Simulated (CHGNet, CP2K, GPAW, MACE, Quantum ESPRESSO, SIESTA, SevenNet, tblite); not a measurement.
# GPAW on random wurtzite alloy of AlN and GaN (72 atoms): settings against a plane-wave reference

Wanted: GPAW inputs and outputs for random wurtzite alloy of AlN and GaN (72 atoms), checked against a plane-wave reference.

Method: the method is named at each step, in GPAW 26.7.0.

## Step 1: The starting structure

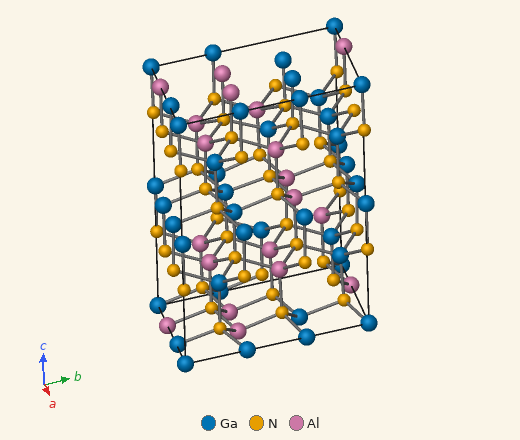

Start, viewed slightly off an axis; gallium blue, nitrogen orange, aluminium pink. Bonds to atoms that aren't drawn are left out. Some periodic images of atoms are drawn too.

The cell holds 72 atoms: 22 Ga, 36 N and 14 Al. Its edges and angles: a = 9.477 Å, b = 9.477 Å, c = 10.212 Å, α = 90.0°, β = 90.0°, γ = 120.0°. It derives from AlN (wurtzite), repeated 3×3×2. Wurtzite AlN, 3 x 3 x 2 conventional cells, 22 of 36 Al sites given to Ga at random (x = 0.611), lattice by Vegard's rule (a = 3.159 Å, c = 5.106 Å); not relaxed, displaced by a Gaussian of 0.02 Å. Then every atom was moved at random, 0.02 Å r.m.s. a Cartesian component.

The yardstick, on the same geometry:

```
method                                           : Kohn-Sham DFT, PBE, SSSP efficiency 1.3.0 pseudopotentials, plane waves (Quantum ESPRESSO 7.5); sssp-pbe-1.3.0-efficiency, cutoffs 70/560 Ry, Γ point
r.m.s. force component                           : 0.7479 eV/Å
longest force                                    : 3.137 eV/Å
pressure                                         : 5.805 GPa
gap (highest filled to lowest empty level) : 2.672 eV
time                                             : 8 min on 2 MPI ranks of AMD EPYC 9R14 (Zen 4), shared host
CPU time                                         : 16 min
```

## Step 2: PBE, LCAO dzp, h 0.18 Å

Method: Kohn-Sham DFT, PBE, PAW, atomic orbitals (dzp).

Input file run.py:

```python
import numpy as np
from ase.io import read
from gpaw import GPAW, FermiDirac

atoms = read("structure.xyz")
atoms.calc = GPAW(
    mode="lcao",
    basis="dzp",
    h=0.18,
    xc="PBE",
    kpts={"size": (1, 1, 1), "gamma": True},
    occupations=FermiDirac(0.05),
    maxiter=200,
    symmetry={"point_group": False},
    txt="gpaw.txt",
)
energy = atoms.get_potential_energy(force_consistent=True)
forces = atoms.get_forces()
print(f"energy {energy:.6f} eV")
print("forces (eV/A)")
for i, (a, f) in enumerate(zip(atoms, forces)):
    print(f"{i:4d} {a.symbol:2s} {f[0]:10.5f} {f[1]:10.5f} {f[2]:10.5f}")
print(f"Fermi level {atoms.calc.get_fermi_level():.4f} eV")
for k in range(len(atoms.calc.get_ibz_k_points())):
    for s in range(atoms.calc.get_number_of_spins()):
        e = atoms.calc.get_eigenvalues(kpt=k, spin=s)
        n = np.searchsorted(e, atoms.calc.get_fermi_level())
        print(f"k {k} spin {s} levels about the Fermi level:", np.round(e[max(n - 6, 0):n], 4).tolist(), "|", np.round(e[n:n + 6], 4).tolist())
```

Input file structure.xyz:

```xyz
72
Lattice="9.47730 0.00000 0.00000 -4.73865 8.20758 0.00000 0.00000 0.00000 10.21220" Properties=species:S:1:pos:R:3 pbc="T T T"
Ga 4.72420 8.20405 0.00725
N -0.02701 1.85984 0.65552
Al -0.03161 1.83037 2.54182
N 9.40944 0.03874 3.15424
Ga 0.01360 0.02487 5.13061
N -0.01322 1.81133 5.73129
Al -0.03170 1.80542 7.67937
N 0.02369 0.03825 8.27770
Ga 7.87208 2.76210 0.02308
N -1.66341 4.54183 0.62335
Ga -1.59039 4.55192 2.54386
N 7.87322 2.73452 3.17089
Ga -1.57167 2.77490 5.06178
N -1.55049 4.57589 5.77183
Al -1.64275 4.52558 7.68172
N -1.58953 2.76136 8.27198
Ga 6.26331 5.43022 10.19402
N -3.16641 7.27577 0.61069
Al -3.15002 7.26198 2.59666
N 6.27122 5.45427 3.17824
Ga 6.25857 5.48669 5.11703
N -3.13609 7.29219 5.70750
Ga -3.11874 7.27380 7.64720
N -3.17082 5.49777 8.26218
Al -1.55541 8.20577 10.19688
N 3.20143 1.85442 0.63489
Al 3.12969 1.83472 2.57123
N -1.60394 8.20676 3.16588
Ga -1.57655 8.18329 5.13316
N 3.17641 1.75199 5.73568
Al 3.16243 1.80197 7.68080
N 3.16888 0.01814 8.29241
Al 1.61237 2.76563 10.19382
N 1.57513 4.59575 0.62397
Al 1.62152 4.52968 2.54529
N 1.58427 2.77096 3.20122
Ga 1.61090 2.73994 5.11866
N 1.62441 4.60938 5.70331
Ga 1.60763 4.60544 7.70572
N 1.61351 2.76875 8.22868
Ga -0.04497 5.49506 10.17156
N -0.00393 7.32026 0.66390
Ga -0.01147 7.28012 2.52711
N 0.00948 5.43522 3.16272
Al -0.01170 5.48455 5.12704
N -0.04781 7.33503 5.73241
Ga 0.02047 7.29457 7.67549
N 0.04383 5.51623 8.25626
Ga 6.37789 0.05425 0.02716
N 6.35396 1.82487 0.59772
Ga 6.31477 1.85007 2.53467
N 1.59678 8.17828 3.18825
Ga 6.29127 0.02077 5.13572
N 6.28952 1.86755 5.72853
Ga 6.32529 1.81609 7.69877
N 1.61531 8.20134 8.29588
[... 12 atom lines left out ...]
Al 3.18864 5.41881 5.14879
N 3.16442 7.28628 5.67941
Ga 3.12519 7.30319 7.64210
N 3.09292 5.46395 8.29118
```

On the command line:

```console
OMP_NUM_THREADS=1 python run.py > output.txt
```

Output:

```text
energy -435.882631 eV
forces (eV/A)
   0 Ga    1.45124    1.05000   -0.08839
   1 N     1.96743    0.53638    0.12450
   2 Al    0.44496    0.02876    0.53276
   3 N     2.55584    0.37338   -0.33964
   4 Ga   -0.35493   -0.56529   -1.06347
   5 N     0.19793    1.05725    1.75732
   6 Al    0.70748    0.91446   -0.38776
   7 N    -0.35244    0.35198   -0.74232
   8 Ga    1.19675   -0.47448   -0.88540
   9 N     1.32561    1.11790   -0.24229
  10 Ga   -0.00093    0.54944    0.47340
  11 N     1.54348   -0.56594   -1.01921
  12 Ga   -0.17658   -0.41345    1.26499
  13 N     0.25949    0.92704    0.46000
  14 Al    1.16356    0.88259   -0.44841
  15 N     1.41418    0.23438   -0.37526
  16 Ga    0.72589    1.66403   -0.10645
  17 N     1.47538    0.72572    1.10124
  18 Al   -0.83365    0.77229   -0.69349
  19 N    -0.66888    0.59783   -0.84461
  20 Ga    1.79730   -0.55031   -0.35641
  21 N    -0.88766   -0.06690    0.51163
  22 Ga   -0.68444    1.28564    0.05387
  23 N    -0.46709   -2.66698   -0.79805
[...]
64 Ga   -1.05828    0.61694    0.00154
  65 N    -0.28920   -1.84933   -0.23389
  66 Ga    0.22552    0.19299    0.58141
  67 N     0.12717   -2.17389    1.11782
  68 Al   -0.30547    1.37046   -1.17258
  69 N    -0.16132   -1.56122    0.28303
  70 Ga    1.76635   -0.30701   -0.52854
  71 N     4.29344    0.78365    0.28874
Fermi level 7.8246 eV
k 0 spin 0 levels about the Fermi level: [6.079, 6.1308, 6.1715, 6.5598, 6.6082, 6.6158] | [9.272, 11.3774, 11.3874, 11.5241, 11.5654, 11.635]
```

gpaw.txt:

```text
Input parameters:
  mode=LCAO(),
  basis={'default': 'dzp'},
  h=0.18,
  kpts=MonkhorstPack(size=(1, 1, 1), gamma=True),
  maxiter=200,
  occupations=Occupations(name='fermi-dirac', width=0.05, fixmagmom=False),
  symmetry=Symmetry(point_group=False),
  xc=XC(name='PBE')
Unit cell  # Å
| periodic |         x |        y |         z |   lengths |     angles |
|----------|-----------|----------|-----------|-----------|------------|
|      yes |  9.477300 | 0.000000 |  0.000000 |  9.477300 |  90.000000 |
|      yes | -4.738650 | 8.207580 |  0.000000 |  9.477298 |  90.000000 |
|      yes |  0.000000 | 0.000000 | 10.212200 | 10.212200 | 120.000008 |
Number of symmetries: 1
Symmetry operations  # r_c * U_cc + t_c -> r_c
|   | kind |            matrix            |
|---|------|------------------------------|
| 0 |  E   |  1, 0, 0,  0, 1, 0,  0, 0, 1 |
BZ-sampling:
  Number of BZ points: 1
  Number of IBZ points: 1
  Monkhorst-Pack size: [1, 1, 1]
  Monkhorst-Pack shift: [0, 0, 0]
[... lines left out ...]
eigensolver:
density mixing:
  MSR1-Mixer
occupation numbers:
  Fermi-Dirac:
    width: 0.0500  # eV
FastPoissonSolver using
    Stencil: 8*3+1=25 point O(h^6) finite-difference Laplacian
xc functional:
  name: PBE with 2 nearest neighbor stencil
interpolation: tri-quintic # 5. degree polynomial
convergence criteria:
- Maximum [total energy] change in last 3 cyles: 0.0005 eV / valence electron
- Maximum integral of absolute [dens]ity change: 0.0001 electrons / valence electron
- Maximum integral of absolute [eigenst]ate change: 4e-08 eV^2 / valence electron
maximum number of iterations: 200
SCF iterations
|iter     |      energy | eigst |  dens |
|---------|-------------|-------|-------|
|iter:   1| -489.000227 |      c|       |
|iter:   2| -475.083477 |      c| -0.61 |
|iter:   3| -435.823936 |      c| -0.66 |
|iter:   4| -435.852824 |      c| -1.33 |
|iter:   5| -435.906462c|      c| -1.61 |
|iter:   6| -435.882864c|      c| -2.54 |
|iter:   7| -435.882713c|      c| -3.27 |
|iter:   8| -435.882650c|      c| -3.61 |
|iter:   9| -435.882632c|      c| -3.88 |
|iter:  10| -435.882631c|      c| -4.45c|
Converged in 10 steps
Energy contributions relative to reference atoms: (reference = -1309252.673498)
Energy contributions:
  Kinetic:        1414.540820
  Coulomb:       -1236.604883
  Zero:             19.699345
  External:          0.000000
  Xc:             -633.517913
  Entropy:          -0.000000
  Spinorbit:         0.000000
  ----------------------------
  Free energy:    -435.882631
  Extrapolated:   -435.882631
dipole moment: (4.129885, 19.779095, -25.883123)  # |e|*Ang
Fermi level: 7.825
Eigenvalues  # (at kpt = [0.000, 0.000, 0.000])
| band index |      eig [eV] | occ [0-2] |
|------------|---------------|-----------|
|          0 |        -9.354 |     2.000 |
|        ... |               |           |
|        136 |         5.966 |     2.000 |
|        137 |         6.058 |     2.000 |
[...]
|        151 |        11.686 |     0.000 |
|        ... |               |           |
|        176 |        13.451 |     0.000 |
Gap: 2.656 eV
Transition (v -> c):
  (s=0, k=0, n=143, [0.00, 0.00, 0.00]) -> (s=0, k=0, n=144, [0.00, 0.00, 0.00])
No difference between direct/indirect transitions
```

Banners, paths, timers and routine set-up lines are dropped from the logs unmarked, and long logs keep their key lines alone; longer cuts are marked.

Compared with the plane-wave run:

```yaml
r_m_s_force_component: 1.038 eV/Å
r_m_s_difference_of_force_components: 328.2 meV/Å
longest_difference_of_force_vectors: 1238 meV/Å
force_difference_over_r_m_s_force: 43.89 %
slope_of_forces_against_the_reference_s: 1.366
correlation_of_force_components: 0.9847
spacing_of_highest_filled_and_lowest_empty_level: 2.656 eV
gap_difference: -0.016 eV
```

This run lies far from the reference in forces at the same functional. Basis and potentials both differ; the latter hold 288 valence electrons against the reference's 508.

Length of the force difference by element (eV/Å):

```
element  atoms   mean  most
     Al     14  0.058  0.10
     Ga     22   0.40  0.93
      N     36   0.69   1.2
```

Levels nearest the highest filled one (eV from it): -0.54, -0.48, -0.44, -0.06, -0.01, 0.00, 2.66, 4.76, 4.77, 4.91, 4.95, 5.02.

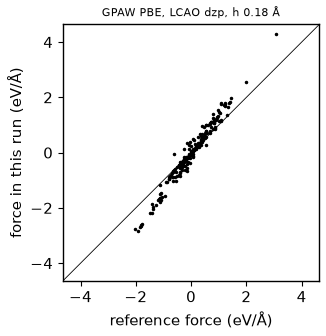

Force components against those of the reference; the line marks equality.

A closer look about Ga23, picked at random: 9 atoms, nearest first, numbered in the order of the input, with positions taken from that point.

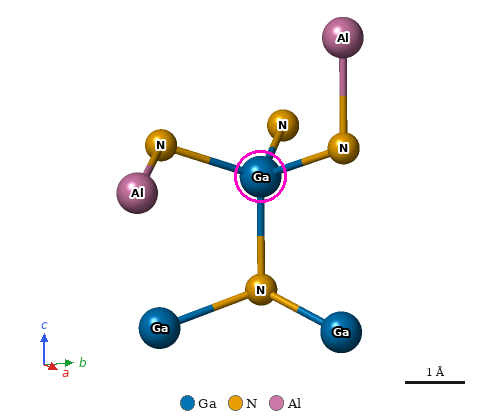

The atoms of the table, within 3.1 Å (arrows a, b, c point along x, y, z); some may hide others; the central atom is ringed.

```
atom      x      y      z  distance (Å)     Fx     Fy  Fz (eV/Å)
Ga23   0.00   0.00   0.00          0.00  -0.68   1.29       0.05
 N24  -0.05  -1.78   0.61          1.88  -0.47  -2.67      -0.80
 N32   1.55   0.95   0.65          1.93   0.12   0.97       0.99
 N22  -0.02   0.02  -1.94          1.94  -0.89  -0.07       0.51
  N8  -1.60   0.97   0.63          1.97  -0.35   0.35      -0.74
Ga29   1.54   0.91  -2.51          3.09  -0.48   0.34      -1.68
Ga21  -0.10  -1.79  -2.53          3.10   1.80  -0.55      -0.36
Al15   1.48  -2.75   0.03          3.12   1.16   0.88      -0.45
Al25   1.56   0.93   2.55          3.13  -0.61   0.11       0.85
```

Atoms are counted from 1 here, from 0 in the log.

Forces lie 44 % from the reference's.

## Step 3: PBE, LCAO sz(dzp), h 0.18 Å

Method: Kohn-Sham DFT, PBE, PAW, atomic orbitals (sz(dzp)).

Changes to run.py since step 2:

```diff
@@ -7,3 +7,3 @@
     mode="lcao",
-    basis="dzp",
+    basis="sz(dzp)",
     h=0.18,
```

structure.xyz is that of step 2.

Output:

```text
energy -411.222982 eV
forces (eV/A)
   0 Ga    1.54305    1.10733   -0.22933
   1 N     1.85848    0.37629   -0.12870
   2 Al    0.47383    0.15701    0.71247
   3 N     2.50096    0.14500   -0.02227
   4 Ga   -0.45837   -0.63628   -1.31849
   5 N     0.22686    1.17144    1.53041
[...]
69 N    -0.18235   -1.35443    0.53220
  70 Ga    1.94994   -0.34604   -0.43328
  71 N     4.34150    0.98195    0.48080
Fermi level 8.2941 eV
k 0 spin 0 levels about the Fermi level: [6.4881, 6.531, 6.5653, 7.044, 7.0809, 7.0957] | [9.7771, 12.0676, 12.1246, 12.4319, 12.6061, 12.6405]
```

gpaw.txt:

```text
Input parameters:
  mode=LCAO(),
  basis={'default': 'sz(dzp)'},
  h=0.18,
  kpts=MonkhorstPack(size=(1, 1, 1), gamma=True),
  maxiter=200,
  occupations=Occupations(name='fermi-dirac', width=0.05, fixmagmom=False),
[... lines left out ...]
  Fermi-Dirac:
[... lines left out ...]
convergence criteria:
- Maximum [total energy] change in last 3 cyles: 0.0005 eV / valence electron
[... lines left out ...]
Converged in 9 steps
[... lines left out ...]
  Free energy:    -411.222982
[... lines left out ...]
Fermi level: 8.294
[... lines left out ...]
|        ... |               |           |
|        176 |        15.177 |     0.000 |
Gap: 2.681 eV
Transition (v -> c):
  (s=0, k=0, n=143, [0.00, 0.00, 0.00]) -> (s=0, k=0, n=144, [0.00, 0.00, 0.00])
No difference between direct/indirect transitions
```

Numbers from this run, and their distance from the reference:

```yaml
r_m_s_force_component: 1.069 eV/Å
r_m_s_difference_of_force_components: 340.5 meV/Å
longest_difference_of_force_vectors: 1397 meV/Å
force_difference_over_r_m_s_force: 45.52 %
slope_of_forces_against_the_reference_s: 1.417
correlation_of_force_components: 0.9918
spacing_of_highest_filled_and_lowest_empty_level: 2.681 eV
gap_difference: 0.0092 eV
```

This is a coarse setting, run to see what it loses.

Against the first run (44 %), the force difference from the reference is 46 %, with 288 basis functions against 936.

## Step 4: Side by side

Differences are against the plane-wave reference, forces as r.m.s. over components; share is that over the reference's r.m.s. force, slope the least-squares factor from reference forces to these. Total energies of different programs have different zeros and aren't compared.

```
                                      run  Δ force, r.m.s. (meV/Å)  share (%)  slope  Δ gap (eV)  cores  CPU time  memory (GiB)
                                reference                        -          -      -           -      2    16 min           3.1
             GPAW PBE, LCAO dzp, h 0.18 Å                      328       43.9  1.366      -0.016      1         -             -
GPAW PBE, LCAO sz(dzp), h 0.18 Å (coarse)                      340       45.5  1.417      0.0092      1         -             -
```

Rows marked coarse were listed beforehand as settings not expected to be converged; some can still land near the reference.

CPU time is summed over cores on a shared host, where runs went side by side, so it is rough. Memory under MPI is the largest rank's times the ranks.

A second geometry, displaced anew (every atom was moved at random, 0.08 Å r.m.s. a Cartesian component), gives an energy difference that all programs can be tested on. The reference puts it at 181.1 meV/atom.

```
                             run  energy less the first geometry's (meV/atom)  error (meV/atom)  force share at the second geometry (%)
    GPAW PBE, LCAO dzp, h 0.18 Å                                        205.0              23.9                                    32.1
GPAW PBE, LCAO sz(dzp), h 0.18 Å                                        238.8              57.7                                    43.8
```

## Step 5: Outcome

```yaml
nearest_in_forces: GPAW PBE, LCAO dzp, h 0.18 Å, 44 %
```

What this shows: The PBE run in local orbitals, coarse settings apart, differs by 44 % (GPAW PBE, LCAO dzp, h 0.18 Å); basis, grid and potentials can all enter, and differences of this size make the forces unusable. Runs with settings chosen to be coarse differ by 46 % (GPAW PBE, LCAO sz(dzp), h 0.18 Å), their programs' other errors included. Of the electronic-structure runs, GPAW PBE, LCAO dzp, h 0.18 Å comes nearest, at 44 %. GPAW PBE, LCAO sz(dzp), h 0.18 Å stiffens the forces by a factor of 1.42 while following their directions (correlation 0.992); the slopes of the 2 GPAW runs lie between 1.37 and 1.42. At the same functional, gaps differ from the reference's 2.67 eV by between -0.02 and +0.01 eV. These are spacings on the run's k-points, which needn't hold the band edges. The energy difference between the two geometries, 181 meV/atom in the reference, is met best by GPAW PBE, LCAO dzp, h 0.18 Å (+23.9) and worst by GPAW PBE, LCAO sz(dzp), h 0.18 Å (coarse) (+57.7). The potentials hold different valence shells: 508 electrons in the reference, 288 in GPAW; this bears on differences. GPAW's setups keep the filled d shell of Ga in the core. GPAW's Ga setup keeps the 3d shell in the core. The host structure and its lattice constant were typed by rule, without a check against the phase diagram. The reference's pressure of 5.8 GPa belongs to a cell and atoms that aren't relaxed at this level. The electronic-structure runs sample only Γ, in a cell whose shortest periodic width is 8 Å.

[Also dropped from logs without a mark: logging warnings of Python, and SIESTA's first energy breakdown and zero terms.]

[Logs are printed without paths, hosts, clocks, repeated set-up lines and the standing remarks that a program may print on its own settings, such as how far it seeks lower states.]

[Hosts, paths, dates, database ids (printed as entryN), source tags and the programs' standing remarks are cut or masked in the printed files.]
